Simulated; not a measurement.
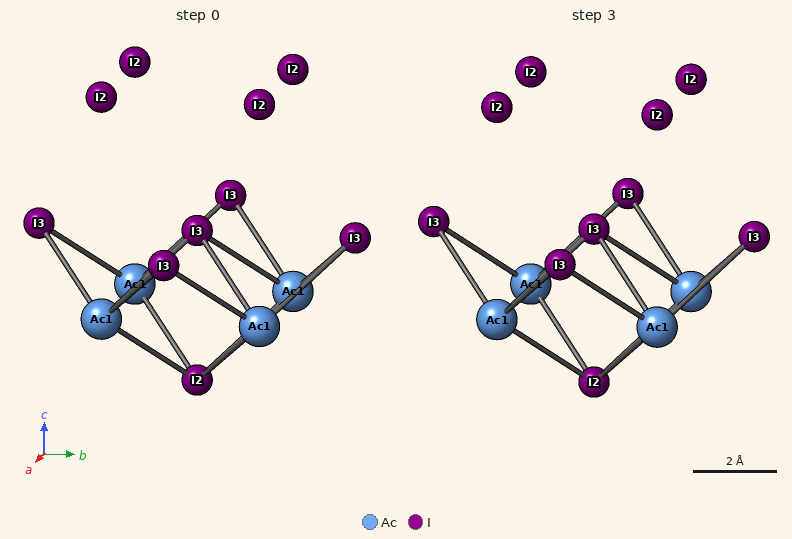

The structure of a crystal of AcI2 (built on the MoSi2 type) (coarse preliminary run) before (left) and after (right) a relaxation, at one scale.

The picture is a ball-and-stick view of the atoms within 5.0 Å of the atom that moves most (axes of the conventional cell (2 times the calculation's cell)), seen slightly off an axis. Lengths and directions refer to the drawn axes.

Case: volume 38.205 Å^3/atom.

These are results of DFT LDA, scalar-relativistic, plane waves, PAW, not measurements. (plane-wave cutoff 600 eV; k-point mesh 6 × 6 × 6; occupations gaussian; smearing width 0.05 eV; no spin polarisation; cell relaxed at fixed volume; force threshold 0.04 eV/Å; at most 40 steps)

**What changed between the two?**

The energy falls by 12.1 meV per atom in 2 accepted moves (3 points after the start). Largest force component: 0.31 eV/Å at the start, 0.034 eV/Å at the end. Pressure: 1.11 GPa at the start and −0.82 GPa at the end. At 1 point the geometry stayed and the basis and grid were re-selected for the new cell (energy shift of less than 0.05 meV per atom at most each time). The largest moves relative to the cell, 0.094 Å, are those of I2 and I3. I3 goes along +c. Ac stays in place. The drawn cell changes at constant volume: a = b 3.934 → 3.988 Å (+1.4 %), c 14.813 → 14.412 Å (−2.7 %). Near-neighbour distances that change, for instance: Ac1–I2 3.349 → 3.405 Å. The space group stays I4/mmm (No. 139). The run took 32 s on 4 threads of Arm Neoverse N1, with other jobs on the host, peak memory 0.78 GiB.

Limits of the set-up: an odd number of electrons was run without spin polarisation, which fails if the electron would localise.
